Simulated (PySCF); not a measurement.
# C$_{5}$H$_{12}$Si: a changed input and its effect

System: C$_{5}$H$_{12}$Si.
Method of run A: GIAO PBE0/pcSseg-1 NMR shielding, non-relativistic, IEF-PCM chloroform (PySCF 2.14.0).

The geometry comes from this level: PBE0-D3(BJ)/def2-SVP. Text and figures count atoms from 1; the logs count them from 0 in places.

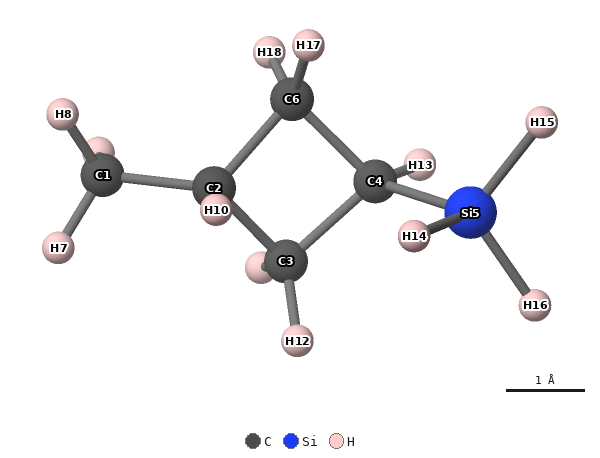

The structure (ball-and-stick view, seen at a tilt; atoms are numbered from 1 in the order of the input). Bond lengths as drawn: C–C 1.51 to 1.55 Å, C–H 1.10 Å, C–Si 1.88 Å and H–Si 1.50 Å.

**Input, run A**
```
{"job": {"kind": "nmr", "xc": "PBE0", "basis": "pcSseg-1", "solvent": "chloroform", "pop": true}, "charge": 0, "multiplicity": 1}
C     -2.591202    -0.157011     0.189813
C     -1.092395    -0.267727     0.026273
C     -0.398985     0.550021    -1.083287
C      0.762999     0.848569    -0.101167
Si     2.285443    -0.236798    -0.328659
C     -0.172332     0.418166     1.057934
H     -3.121070    -0.573861    -0.681616
H     -2.939296    -0.700401     1.082945
H     -2.899370     0.895973     0.296904
H     -0.806140    -1.328788    -0.069232
H     -0.967745     1.463744    -1.322534
H     -0.170632     0.034941    -2.030888
H      1.097161     1.898934    -0.071946
H      1.890703    -1.681054    -0.376193
H      3.242696    -0.050339     0.806754
H      2.988738     0.097570    -1.606972
H      0.242085    -0.205624     1.866954
H     -0.666433     1.288310     1.520650
```

The first line tells a small driver script what to run in PySCF; the rest is the geometry in Å.

Launched with:
```bash
OMP_NUM_THREADS=1 python <driver script> task.json out
```

Hardware: 1 CPU thread, shared host.

**Output (run A)**
```
coarse grid: 14496 points
cycle   1  E = -486.7379001582  dE =  3.716e-01  |g| = 3.664e-01  |ddm| = 3.622e+00
cycle   2  E = -486.7251019628  dE =  1.280e-02  |g| = 4.366e-01  |ddm| = 7.479e-01
cycle   3  E = -486.7753684320  dE = -5.027e-02  |g| = 4.074e-02  |ddm| = 4.362e-01
cycle   4  E = -486.7756548102  dE = -2.864e-04  |g| = 1.956e-02  |ddm| = 4.860e-02
cycle   5  E = -486.7757431932  dE = -8.838e-05  |g| = 3.847e-03  |ddm| = 1.788e-02
cycle   6  E = -486.7757465578  dE = -3.365e-06  |g| = 6.577e-04  |ddm| = 3.788e-03
final grid: 132432 points
cycle   7  E = -486.8137091200  dE = -3.064e-05  |g| = 8.107e-03  |ddm| = 2.971e-02
cycle   8  E = -486.8136984563  dE =  1.066e-05  |g| = 1.040e-02  |ddm| = 1.717e-02
cycle   9  E = -486.8137266057  dE = -2.815e-05  |g| = 5.707e-04  |ddm| = 9.694e-03
cycle  10  E = -486.8137266706  dE = -6.489e-08  |g| = 1.844e-04  |ddm| = 5.627e-04
cycle  11  E = -486.8137266787  dE = -8.081e-09  |g| = 3.414e-05  |ddm| = 1.758e-04
cycle  12  E = -486.8137266789  dE = -2.515e-10  |g| = 1.292e-05  |ddm| = 5.033e-05
converged SCF energy = -486.8137266789

GIAO shielding tensors (ppm)
atom      isotropic    diamagn.    paramagn.     s11        s22        s33       span
  0 C      161.785     244.027     -82.242    145.809    153.769    185.776     39.968
  1 C      154.472     249.617     -95.145    137.571    160.846    164.999     27.428
  2 C      151.744     249.701     -97.957    140.225    141.439    173.569     33.344
  3 C      174.583     253.152     -78.569    159.253    177.016    187.479     28.227
  4 Si     411.941     879.709    -467.767    377.878    388.970    468.976     91.098
  5 C      151.697     249.214     -97.517    140.317    141.256    173.519     33.202
  6 H       30.118      27.844       2.273     25.795     27.494     37.064     11.269
  7 H       30.108      27.931       2.176     25.764     27.479     37.080     11.316
  8 H       30.418      29.101       1.317     26.554     29.298     35.403      8.849
  9 H       28.872      32.526      -3.654     24.191     30.394     32.031      7.840
 10 H       29.366      31.874      -2.508     26.554     27.978     33.566      7.012
 11 H       29.461      31.525      -2.064     25.466     27.786     35.130      9.664
 12 H       29.727      31.310      -1.583     24.756     28.120     36.306     11.551
 13 H       27.309      29.243      -1.934     23.800     26.762     31.365      7.565
 14 H       27.461      28.666      -1.205     24.168     25.254     32.963      8.795
 15 H       27.460      28.638      -1.178     24.167     25.252     32.961      8.794
 16 H       29.459      31.592      -2.133     25.467     27.786     35.124      9.656
 17 H       29.367      31.895      -2.529     26.555     27.968     33.578      7.023
```

For run B the input was changed thus:
```diff
-"solvent": "chloroform"
-"pop": true
+"solvent": "water"
+"pop": false
```

Predict how the results change.

The total energy of run B is 0.22 kcal/mol lower: the change of the electrostatic solvation energy at this fixed geometry, without cavity or dispersion terms. The dipole moment goes from 1.13 to 1.20 D. Of all shieldings, the largest change is that of C1, by +0.3 ppm. The number of SCF iterations is the same.

**Output (run B)**
```
coarse grid: 14496 points
cycle   1  E = -486.7385401747  dE =  3.711e-01  |g| = 3.647e-01  |ddm| = 3.622e+00
cycle   2  E = -486.7268500557  dE =  1.169e-02  |g| = 4.306e-01  |ddm| = 7.393e-01
cycle   3  E = -486.7757478195  dE = -4.890e-02  |g| = 3.958e-02  |ddm| = 4.242e-01
cycle   4  E = -486.7760142240  dE = -2.664e-04  |g| = 1.938e-02  |ddm| = 4.673e-02
cycle   5  E = -486.7761012350  dE = -8.701e-05  |g| = 3.729e-03  |ddm| = 1.758e-02
cycle   6  E = -486.7761044126  dE = -3.178e-06  |g| = 6.041e-04  |ddm| = 3.654e-03
final grid: 132432 points
cycle   7  E = -486.8140643526  dE = -3.077e-05  |g| = 8.070e-03  |ddm| = 2.972e-02
cycle   8  E = -486.8140543176  dE =  1.004e-05  |g| = 1.026e-02  |ddm| = 1.695e-02
cycle   9  E = -486.8140817288  dE = -2.741e-05  |g| = 5.608e-04  |ddm| = 9.439e-03
cycle  10  E = -486.8140817911  dE = -6.226e-08  |g| = 1.839e-04  |ddm| = 5.429e-04
cycle  11  E = -486.8140817992  dE = -8.090e-09  |g| = 3.308e-05  |ddm| = 1.757e-04
cycle  12  E = -486.8140817994  dE = -2.373e-10  |g| = 1.227e-05  |ddm| = 4.853e-05
converged SCF energy = -486.8140817994

GIAO shielding tensors (ppm)
atom      isotropic    diamagn.    paramagn.     s11        s22        s33       span
  0 C      162.045     244.143     -82.098    146.162    153.916    186.057     39.895
  1 C      154.512     249.578     -95.066    137.546    160.931    165.059     27.513
  2 C      151.964     249.809     -97.845    140.384    141.652    173.856     33.472
  3 C      174.677     253.135     -78.458    159.456    176.967    187.609     28.153
  4 Si     411.899     879.717    -467.818    377.916    388.778    469.004     91.088
  5 C      151.918     249.325     -97.407    140.484    141.462    173.807     33.323
  6 H       30.120      27.853       2.268     25.790     27.496     37.076     11.287
  7 H       30.110      27.940       2.170     25.759     27.480     37.092     11.333
  8 H       30.391      29.088       1.302     26.512     29.272     35.388      8.876
  9 H       28.860      32.520      -3.660     24.177     30.386     32.018      7.841
 10 H       29.336      31.847      -2.511     26.518     27.942     33.548      7.030
 11 H       29.453      31.523      -2.070     25.451     27.777     35.132      9.680
 12 H       29.681      31.248      -1.568     24.693     28.070     36.279     11.586
 13 H       27.324      29.283      -1.959     23.820     26.779     31.371      7.552
 14 H       27.487      28.715      -1.228     24.202     25.279     32.980      8.778
 15 H       27.486      28.688      -1.201     24.202     25.278     32.979      8.777
 16 H       29.451      31.590      -2.139     25.452     27.776     35.125      9.673
 17 H       29.337      31.870      -2.533     26.519     27.932     33.561      7.041
```

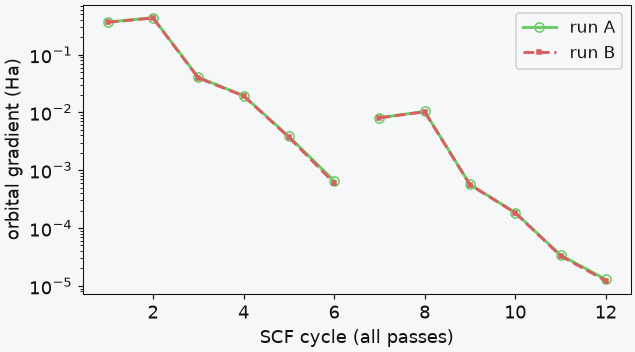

Convergence of the two runs: orbital gradient against the SCF cycle. A break in a curve parts two SCF passes (coarse and final grid). Run A takes 12 cycles in all, and run B takes 12.

**The two runs side by side**

| quantity | run A | run B |
| --- | --- | --- |
| outcome | converged | converged |
| total energy (hartree) | −486.813727 | −486.814082 |
| HOMO (eV) | −7.97 | −7.95 |
| LUMO (eV) | 1.02 | 1.03 |
| dipole moment (D) | 1.13 | 1.20 |
| shielding of C1 (ppm) | 161.8 | 162.0 |
| shielding of C2 (ppm) | 154.5 | 154.5 |
| shielding of C3 (ppm) | 151.7 | 152.0 |
| shielding of C4 (ppm) | 174.6 | 174.7 |
| shielding of Si5 (ppm) | 411.9 | 411.9 |
| shielding of C6 (ppm) | 151.7 | 151.9 |
| shielding of H13 (ppm) | 29.7 | 29.7 |
| SCF iterations | 12 | 12 |
| basis functions | 169 | 169 |
| wall time (shared host) | 32 s | 27 s |

Hardware for the timed runs behind this: one thread of Arm Neoverse V1. The machines were shared with other jobs.
